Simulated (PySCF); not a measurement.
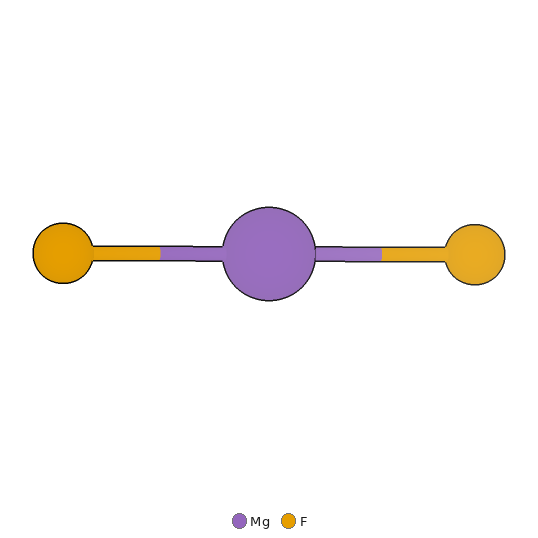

The computed structure is the end point of a B3LYP/def2-TZVP optimisation.

Describe the molecule.

Formula MgF₂. This geometry has D∞h symmetry. All atoms lie on one line. Coordination: 1 Mg linear.

The run behind this (3 atoms in its input) needed 9.3 s of wall time on 2 threads of Arm Neoverse V1. The host was shared with other jobs.
